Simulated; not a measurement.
# Run report: C$_{2}$HF$_{3}$O$_{2}$ (charge +1), geometry relaxation

The run: geometry relaxation of C$_{2}$HF$_{3}$O$_{2}$, charge +1, multiplicity 2. Method and program: HF/3-21G, UHF.

The geometry was optimised with HF/3-21G. Figures and captions count atoms from 1; the log counts them from 0 in places.

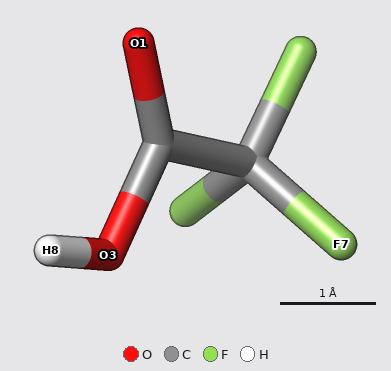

The starting structure (stick view, seen at an oblique angle; atoms are numbered from 1 in the order of the input). Bond lengths as drawn: C–C 1.51 Å, C–F 1.34 Å, C–O 1.19 to 1.34 Å and H–O 0.97 Å.

### Results in brief

- outcome: converged
- total energy: −521.114404 hartree
- basis functions: 65
- largest force: 0.003 eV/Å
- ⟨S²⟩: 0.764
- SCF solution under orbital rotations: stable
- hardware: 1 thread of Arm Neoverse V2, 24 GiB of memory available, shared host
- wall time: 17 s
- peak memory: 0.15 GiB

### Input
```yaml
crystal:
  periodic: [false, false, false]
  atoms:
    - {symbol: O, position_ang: [1.720920, -0.281288, 0.214535]}
    - {symbol: C, position_ang: [0.529842, -0.319641, 0.197873]}
    - {symbol: O, position_ang: [-0.238005, -1.282237, 0.717597]}
    - {symbol: C, position_ang: [-0.360271, 0.729451, -0.424189]}
    - {symbol: F, position_ang: [0.384166, 1.706953, -0.952806]}
    - {symbol: F, position_ang: [-1.179566, 1.257193, 0.499957]}
    - {symbol: F, position_ang: [-1.118222, 0.187618, -1.391522]}
    - {symbol: H, position_ang: [0.261137, -1.998060, 1.138536]}
basis:
  gaussian:
    orbitals: 3-21G.json
hamiltonian:
  xc: hf
total_charge: 1
magnetization:
  spin_polarized: true
  initial_magnetization: 1
relax: {}
```

Launch command:
```bash
dft run input.yaml --threads 1 --pin off --max-ram 3480MiB --events-out events.jsonl --progress --plain --runs-dir runs
```

### Output
```
The last accepted step is kept in runs//last_step.txt (removed where the run ends without a failure and the disk answers)
Functional definition: HF
  name "HF"
  exchange = exact_x
  correlation = 0
766 factors; integrals over basis functions are off by at most 1.3e-4 eV
mean field evaluation 1: about -14171.5507 eV, gradient 4.2e1 eV
mean field evaluation 2: about -14171.5582 eV, gradient 4.2e1 eV
mean field evaluation 4: about -14179.1916 eV, gradient 4.2e0 eV
mean field evaluation 8: about -14179.6517 eV, gradient 3.6e-1 eV
mean field evaluation 16: about -14179.0130 eV, gradient 2.6e0 eV
mean field evaluation 32: about -14176.0953 eV, gradient 1.3e1 eV
mean field evaluation 64: about -14178.8310 eV, gradient 8.9e-3 eV
mean field -14179.65625706 eV, -521.0927561307 hartree, gradient 1.6e-5 eV, S^2 0.770195; 2 other end points of the search recorded, 0 dependent functions left out
the calculation of the forces begins
reference -14179.65625706 eV, -521.0927561307 hartree; 28, 27 occupied and 37, 38 virtual orbitals, 766 factors
relax step   1: F+E_penalty+E_count = -14179.65625706 eV  Δ(F+E_penalty+E_count) = +0.000e0 eV  max|allowed force component| = 7.336e0 eV/Å  Δτ_max = 0.0000 Å  (211 SCF iters, accepted)
these checks for a lower state are left out or cut short: starts, cluster_reference, orbital_swaps, neighbouring_geometries, increment
766 factors; integrals over basis functions are off by at most 1.3e-4 eV
mean field -14180.08797153 eV, -521.1086213450 hartree, gradient 2.0e-5 eV, S^2 0.766516; 1 other end points of the search recorded, 0 dependent functions left out
the calculation of the forces begins
reference -14180.08797153 eV, -521.1086213450 hartree; 28, 27 occupied and 37, 38 virtual orbitals, 766 factors
relax step   2: F+E_penalty+E_count = -14180.08797153 eV  Δ(F+E_penalty+E_count) = -4.317e-1 eV  max|allowed force component| = 3.365e0 eV/Å  Δτ_max = 0.0453 Å  (86 SCF iters, accepted)
these checks for a lower state are left out or cut short: starts, cluster_reference, orbital_swaps, neighbouring_geometries, increment
766 factors; integrals over basis functions are off by at most 1.4e-4 eV
mean field -14180.22847281 eV, -521.1137846716 hartree, gradient 1.9e-5 eV, S^2 0.763276; 0 other end points of the search recorded, 0 dependent functions left out
the calculation of the forces begins
reference -14180.22847281 eV, -521.1137846716 hartree; 28, 27 occupied and 37, 38 virtual orbitals, 766 factors
relax step   3: F+E_penalty+E_count = -14180.22847281 eV  Δ(F+E_penalty+E_count) = -1.405e-1 eV  max|allowed force component| = 7.599e-1 eV/Å  Δτ_max = 0.0404 Å  (43 SCF iters, accepted)
these checks for a lower state are left out or cut short: starts, cluster_reference, orbital_swaps, neighbouring_geometries, increment
766 factors; integrals over basis functions are off by at most 1.5e-4 eV
mean field evaluation 96: about -14180.2189 eV, gradient 2.0e0 eV
mean field -14180.24225148 eV, -521.1142910285 hartree, gradient 2.5e-5 eV, S^2 0.763685; 0 other end points of the search recorded, 0 dependent functions left out
the calculation of the forces begins
reference -14180.24225148 eV, -521.1142910285 hartree; 28, 27 occupied and 37, 38 virtual orbitals, 766 factors
relax step   4: F+E_penalty+E_count = -14180.24225148 eV  Δ(F+E_penalty+E_count) = -1.378e-2 eV  max|allowed force component| = 2.479e-1 eV/Å  Δτ_max = 0.0251 Å  (35 SCF iters, accepted)
these checks for a lower state are left out or cut short: starts, cluster_reference, orbital_swaps, neighbouring_geometries, increment
766 factors; integrals over basis functions are off by at most 1.4e-4 eV
mean field -14180.24471328 eV, -521.1143814980 hartree, gradient 2.2e-5 eV, S^2 0.763611; 0 other end points of the search recorded, 0 dependent functions left out
the calculation of the forces begins
reference -14180.24471328 eV, -521.1143814980 hartree; 28, 27 occupied and 37, 38 virtual orbitals, 766 factors
relax step   5: F+E_penalty+E_count = -14180.24471328 eV  Δ(F+E_penalty+E_count) = -2.462e-3 eV  max|allowed force component| = 1.122e-1 eV/Å  Δτ_max = 0.0116 Å  (36 SCF iters, accepted)
these checks for a lower state are left out or cut short: starts, cluster_reference, orbital_swaps, neighbouring_geometries, increment
766 factors; integrals over basis functions are off by at most 1.4e-4 eV
mean field -14180.24530942 eV, -521.1144034055 hartree, gradient 2.0e-5 eV, S^2 0.763591; 0 other end points of the search recorded, 0 dependent functions left out
the calculation of the forces begins
reference -14180.24530942 eV, -521.1144034055 hartree; 28, 27 occupied and 37, 38 virtual orbitals, 766 factors
relax step   6: F+E_penalty+E_count = -14180.24530942 eV  Δ(F+E_penalty+E_count) = -5.961e-4 eV  max|allowed force component| = 1.467e-2 eV/Å  Δτ_max = 0.0090 Å  (37 SCF iters, accepted)
these checks for a lower state are left out or cut short: starts, cluster_reference, orbital_swaps, neighbouring_geometries, increment
766 factors; integrals over basis functions are off by at most 1.4e-4 eV
mean field -14180.24531578 eV, -521.1144036393 hartree, gradient 1.7e-5 eV, S^2 0.763600; 0 other end points of the search recorded, 0 dependent functions left out
the calculation of the forces begins
reference -14180.24531578 eV, -521.1144036393 hartree; 28, 27 occupied and 37, 38 virtual orbitals, 766 factors
relax step   7: F+E_penalty+E_count = -14180.24531578 eV  Δ(F+E_penalty+E_count) = -6.361e-6 eV  max|allowed force component| = 1.235e-2 eV/Å  Δτ_max = 0.0011 Å  (42 SCF iters, accepted)
these checks for a lower state are left out or cut short: starts, cluster_reference, orbital_swaps, neighbouring_geometries, increment
766 factors; integrals over basis functions are off by at most 1.4e-4 eV
mean field -14180.24531934 eV, -521.1144037701 hartree, gradient 1.7e-5 eV, S^2 0.763600; 0 other end points of the search recorded, 0 dependent functions left out
the calculation of the forces begins
reference -14180.24531934 eV, -521.1144037701 hartree; 28, 27 occupied and 37, 38 virtual orbitals, 766 factors
relax step   8: F+E_penalty+E_count = -14180.24531934 eV  Δ(F+E_penalty+E_count) = -3.560e-6 eV  max|allowed force component| = 1.954e-3 eV/Å  Δτ_max = 0.0005 Å  (42 SCF iters, accepted)
766 factors; integrals over basis functions are off by at most 1.4e-4 eV
mean field evaluation 128: about -14176.5603 eV, gradient 3.1e1 eV
mean field evaluation 160: about -14179.7759 eV, gradient 1.3e0 eV
mean field evaluation 192: about -14179.2774 eV, gradient 5.7e-1 eV
```

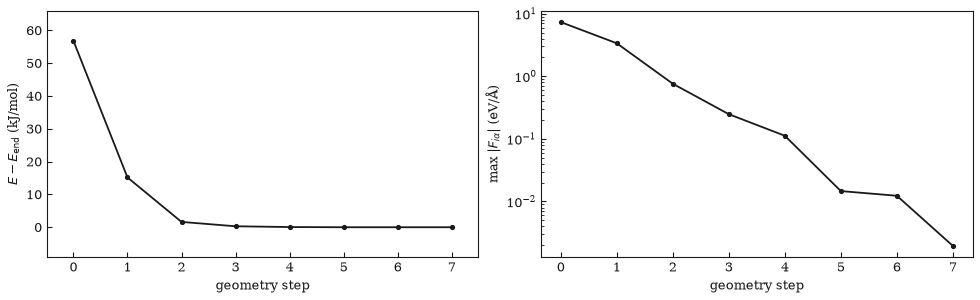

Progress of the relaxation, step by step (the first geometry is step 0 here and step 1 in the log).

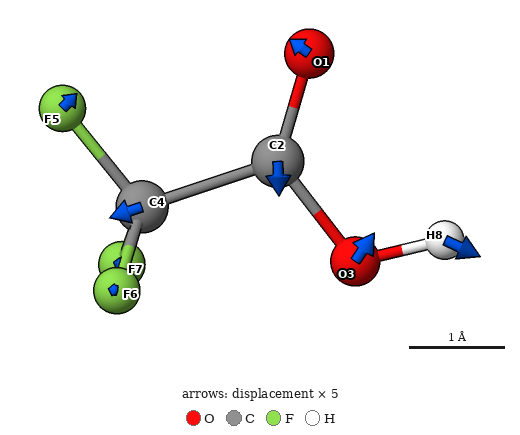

The starting structure with the displacements as blue arrows, magnified 5 times (ball-and-stick view, seen on its broad side). The two geometries are laid on each other by the best rigid fit. The atom that moves furthest after the best rigid fit is H8 (0.085 Å). By element the largest moves are H 0.085 Å, C 0.076 Å, O 0.075 Å, F 0.046 Å. Among the contacts that change: O1–C2 1.192 → 1.284 Å, C2–O3 1.337 → 1.256 Å, C2–C4 1.510 → 1.564 Å, O3–H8 0.969 → 0.986 Å. Among the angles that change: C2–O3–H8 113.9° → 125.3°, O3–C2–C4 108.8° → 116.7°, O1–C2–C4 124.9° → 118.9°. Over 7 geometry steps the energy falls by 56.8 kJ/mol. Largest force component: 7.3 eV/Å at the start, 0.002 eV/Å at the end. (Atoms are counted from 1 in the order of the input.)

```
mean field -14180.24531934 eV, -521.1144037701 hartree, gradient 1.7e-5 eV, S^2 0.763600; 3 other end points of the search recorded, 0 dependent functions left out
the calculation of the forces begins
reference -14180.24531934 eV, -521.1144037701 hartree; 28, 27 occupied and 37, 38 virtual orbitals, 766 factors
Total energy: -14180.24531934 eV, -521.1144037701 hartree
Atom 0 at     1.737752    -0.236647     0.189849 Å, force     0.000047     0.000058     0.000164 eV/Å
Atom 1 at     0.457777    -0.342561     0.208555 Å, force     0.000036    -0.001399     0.000074 eV/Å
Atom 2 at    -0.165825    -1.299557     0.729711 Å, force    -0.000306     0.001954    -0.000979 eV/Å
Atom 3 at    -0.404644     0.781303    -0.454953 Å, force     0.001416    -0.001878     0.001365 eV/Å
Atom 4 at     0.425395     1.689705    -0.941742 Å, force    -0.000681     0.001097    -0.000676 eV/Å
Atom 5 at    -1.180905     1.277334     0.494856 Å, force    -0.000571     0.000716    -0.000317 eV/Å
Atom 6 at    -1.119269     0.202308    -1.406191 Å, force    -0.000376     0.000565    -0.000329 eV/Å
Atom 7 at     0.249719    -2.071896     1.179895 Å, force     0.000434    -0.001113     0.000698 eV/Å
Dipole moment:     0.647155    -1.131874     0.661072 e Å
```

### Trajectory as extended XYZ (Å, eV, eV/Å), 8 frames, from step=1 to step=8
```
8
Properties=species:S:1:pos:R:3:forces:R:3 step=1 energy=-14179.65626
O     1.7209   -0.2813    0.2145    5.1972   0.1473   0.0840
C     0.5298   -0.3196    0.1979   -7.3363  -2.3001   1.0649
O    -0.2380   -1.2822    0.7176    2.3520   2.0474  -1.0823
C    -0.3603    0.7295   -0.4242   -2.1414   2.9455  -1.7350
F     0.3842    1.7070   -0.9528    0.2704  -0.6061   0.3515
F    -1.1796    1.2572    0.5000    0.9253  -0.8662  -0.0625
F    -1.1182    0.1876   -1.3915    0.8965  -0.3677   0.8191
H     0.2611   -1.9981    1.1385   -0.1637  -0.9999   0.5603
8
Properties=species:S:1:pos:R:3:forces:R:3 step=2 energy=-14180.08797
O     1.7338   -0.2707    0.2089    1.8884   0.0984   0.0052
C     0.4945   -0.3195    0.1967   -3.3650  -1.7399   0.8756
O    -0.2239   -1.2786    0.7160    1.9059   1.3395  -0.6962
C    -0.3836    0.7629   -0.4439   -0.5752   1.0712  -0.6244
F     0.4020    1.7090   -0.9534   -0.1244  -0.3002   0.1657
F    -1.1691    1.2468    0.5153    0.3031  -0.2046  -0.2014
F    -1.1073    0.1694   -1.3900    0.2870   0.0754   0.2936
H     0.2536   -2.0193    1.1503   -0.3199  -0.3398   0.1819
8
Properties=species:S:1:pos:R:3:forces:R:3 step=3 energy=-14180.22847
O     1.7384   -0.2684    0.2078    0.3392   0.1399  -0.0682
C     0.4627   -0.3391    0.2067   -0.1080   0.5183  -0.2964
O    -0.1836   -1.2781    0.7170    0.0598  -0.7599   0.4316
C    -0.4022    0.7836   -0.4562    0.3141  -0.0861   0.0587
F     0.4104    1.7033   -0.9499   -0.0554  -0.0281   0.0141
F    -1.1719    1.2594    0.5068   -0.1306   0.1292   0.0005
F    -1.1102    0.1831   -1.3966   -0.1268   0.0626  -0.1173
H     0.2564   -2.0439    1.1643   -0.2924   0.0241  -0.0230
8
Properties=species:S:1:pos:R:3:forces:R:3 step=4 energy=-14180.24225
O     1.7462   -0.2533    0.1995   -0.2143   0.0421  -0.0306
C     0.4617   -0.3411    0.2078    0.0340  -0.1203   0.0690
O    -0.1747   -1.2963    0.7276    0.2479   0.1109  -0.0547
C    -0.4030    0.7848   -0.4569    0.0178  -0.0522   0.0301
F     0.4127    1.7012   -0.9487    0.0562  -0.0210   0.0137
F    -1.1782    1.2725    0.4976   -0.0240   0.0216   0.0136
F    -1.1166    0.1975   -1.4034   -0.0227  -0.0012  -0.0266
H     0.2519   -2.0655    1.1763   -0.0950   0.0202  -0.0145
8
Properties=species:S:1:pos:R:3:forces:R:3 step=5 energy=-14180.24471
O     1.7418   -0.2443    0.1943   -0.1122   0.0258  -0.0183
C     0.4593   -0.3417    0.2081    0.0372  -0.0507   0.0300
O    -0.1688   -1.2981    0.7288    0.0811   0.0440  -0.0223
C    -0.4048    0.7835   -0.4562    0.0116  -0.0720   0.0410
F     0.4204    1.6937   -0.9442    0.0339   0.0265  -0.0139
F    -1.1802    1.2758    0.4962   -0.0088   0.0077  -0.0105
F    -1.1185    0.2004   -1.4055   -0.0091   0.0127  -0.0016
H     0.2509   -2.0692    1.1784   -0.0338   0.0060  -0.0045
8
Properties=species:S:1:pos:R:3:forces:R:3 step=6 energy=-14180.24531
O     1.7376   -0.2374    0.1903    0.0027   0.0053  -0.0028
C     0.4576   -0.3427    0.2086    0.0138   0.0053  -0.0029
O    -0.1656   -1.2997    0.7298   -0.0147  -0.0008   0.0001
C    -0.4045    0.7816   -0.4551   -0.0075  -0.0073   0.0040
F     0.4250    1.6904   -0.9421    0.0020  -0.0041   0.0023
F    -1.1809    1.2773    0.4947    0.0009   0.0024   0.0009
F    -1.1193    0.2024   -1.4061    0.0011   0.0005  -0.0024
H     0.2500   -2.0720    1.1800    0.0017  -0.0013   0.0008
8
Properties=species:S:1:pos:R:3:forces:R:3 step=7 energy=-14180.24532
O     1.7377   -0.2366    0.1898   -0.0001  -0.0010   0.0002
C     0.4577   -0.3427    0.2086   -0.0038   0.0042  -0.0015
O    -0.1658   -1.2997    0.7298    0.0080  -0.0123   0.0067
C    -0.4047    0.7813   -0.4550    0.0013  -0.0002  -0.0002
F     0.4256    1.6896   -0.9417   -0.0004   0.0007  -0.0004
F    -1.1811    1.2776    0.4946    0.0013  -0.0015   0.0004
F    -1.1194    0.2027   -1.4064    0.0011  -0.0010   0.0011
H     0.2501   -2.0722    1.1801   -0.0074   0.0111  -0.0064
8
Properties=species:S:1:pos:R:3:forces:R:3 step=8 energy=-14180.24532
O     1.7378   -0.2366    0.1898    0.0000   0.0001   0.0002
C     0.4578   -0.3426    0.2086    0.0000  -0.0014   0.0001
O    -0.1658   -1.2996    0.7297   -0.0003   0.0020  -0.0010
C    -0.4046    0.7813   -0.4550    0.0014  -0.0019   0.0014
F     0.4254    1.6897   -0.9417   -0.0007   0.0011  -0.0007
F    -1.1809    1.2773    0.4949   -0.0006   0.0007  -0.0003
F    -1.1193    0.2023   -1.4062   -0.0004   0.0006  -0.0003
H     0.2497   -2.0719    1.1799    0.0004  -0.0011   0.0007
```

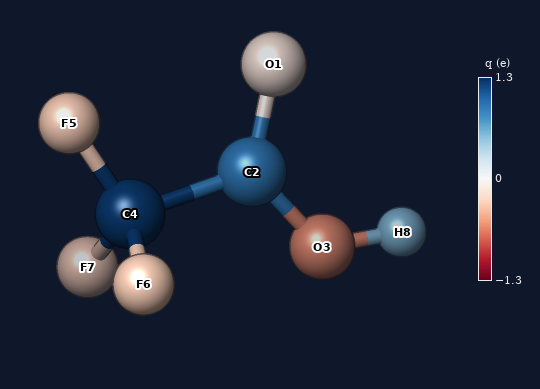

Mulliken charges, as the colour of each atom (ball-and-stick view, seen at a tilt; atoms are numbered from 1 in the order of the input). By element: O −0.61 to −0.16, C +0.92 to +1.25, F −0.32 to −0.31 and H +0.55 e.
